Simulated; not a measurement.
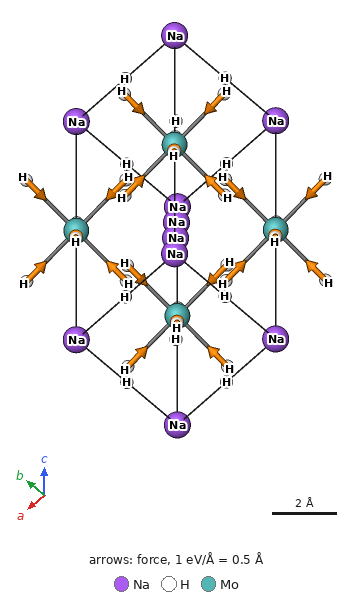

Starting geometry of solid Na3MoH9 (a generated structure, set up in P-3m1) (coarse preliminary run) with the computed forces as orange arrows. A ball-and-stick model of the cell of the calculation, seen from a free direction.

These are results of DFT PBE, scalar-relativistic, plane waves, PAW, not measurements. Settings: plane-wave cutoff 420 eV; k-point mesh 3 × 3 × 2; occupations gaussian; smearing width 0.1 eV; no spin polarisation; cell and atoms relaxed; force threshold 0.04 eV/Å; at most 70 steps.

What follows when this structure is relaxed?

It isn't relaxed: the largest force vector, on H atoms, is 1.86 eV/Å. The final displacements have little in common with the starting forces (cosine between the two patterns 0.16). The energy falls by 460 meV per atom in 11 accepted moves (13 points after the start). Largest force component: 1.5 eV/Å at the start, 0.013 eV/Å at the end. The pressure goes from −8.27 to 0.12 GPa. The line search rejected the trial step at point 10 of the run, counted from 0. The SCF was repeated once at an unchanged geometry on a basis and grid sized afresh for the cell, which shifted the energy by 1.1 meV per atom at most. The largest moves relative to the cell, 0.72 Å, are those of Na atoms. By element the largest moves are Na 0.72 Å, H 0.07 Å. Mo stays in place. Cell: a = b 6.278 → 4.309 Å (−31.4 %), c 7.910 → 8.423 Å (+6.5 %). Volume −49.8 %. Some distances before and after: Na–Na 4.482 → 3.250 Å, H–Na 3.139 → 2.155 Å, H–Na 3.139 → 2.289 Å, H–Na 3.199 → 2.433 Å. New near contacts form: H–Na (3.14 → 2.15 Å), H–Na (3.14 → 2.29 Å). Among the angles between lasting bonds that change: H–Mo–H 91.1° → 109.7°, H–Mo–H 88.9° → 70.3°. The space group stays P-3m1 (No. 164). The run took 45 s on 1 thread of Arm Neoverse V2, with other jobs on the host, peak memory 0.47 GiB.

Limits of the set-up: the k-point mesh may be coarse for a cell with partly filled bands.
